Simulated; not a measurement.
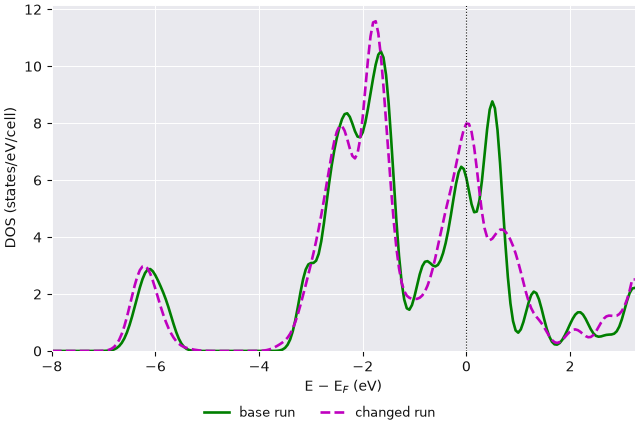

Densities of states of two runs on Ca₃HgS₃, space group Pm-3m (No. 221), 7 atoms in the cell, each from its own Fermi level, built from the levels of each run's k mesh with Gaussians 0.4 eV wide, which blur the band edges.

Input of the base run:

```
crystal:
  lattice:
    - [5.577993, 0.0, 0.0]
    - [0.0, 5.577993, 0.0]
    - [0.0, 0.0, 5.577993]
  atoms:
    - { symbol: Hg, position: [0.0, 0.0, 0.0] }
    - { symbol: Ca, position: [0.5, 0.0, 0.0] }
    - { symbol: Ca, position: [0.0, 0.5, 0.0] }
    - { symbol: Ca, position: [0.0, 0.0, 0.5] }
    - { symbol: S, position: [0.0, 0.5, 0.5] }
    - { symbol: S, position: [0.5, 0.0, 0.5] }
    - { symbol: S, position: [0.5, 0.5, 0.0] }
  symmetry: { tolerance: 0.0003 }
kpoints:
  mp_grid: { grid: [3, 3, 3], shift: [0, 0, 0] }
magnetization:
  spin_polarized: false
scf:
  occupations: { method: cold, width: 0.0159 }
hamiltonian:
  pseudopotentials: { kind: paw }
  xc: lda
basis:
  ecutwfc: 420
output:
  forces: true
  stress: true
  eigenvalues: true
```

Launched with:
```bash
dft run input.yaml --threads 1 --pin off --max-ram 2560MiB --backend cpu --events-out ev --progress --plain --runs-dir out
```

The second run changes kpoints.mp_grid.grid from [3, 3, 3] to [4, 4, 4].

What does the change do to the electronic structure?

Answer. Both runs have no gap on their mesh. The finer mesh has more levels, so its curve is smoother. The free energy falls by 4.8 meV an atom.

On the base run: The structure was built from a prototype or by substitution, so it need not be a known phase. Spin-orbit coupling is left out, which matters for Hg.

Run times: of two timed runs behind this (inputs of 7 atoms), the shorter needed 2.1 s of wall time and the longer 4.1 s, on one thread (processor not recorded). The program was a development build.
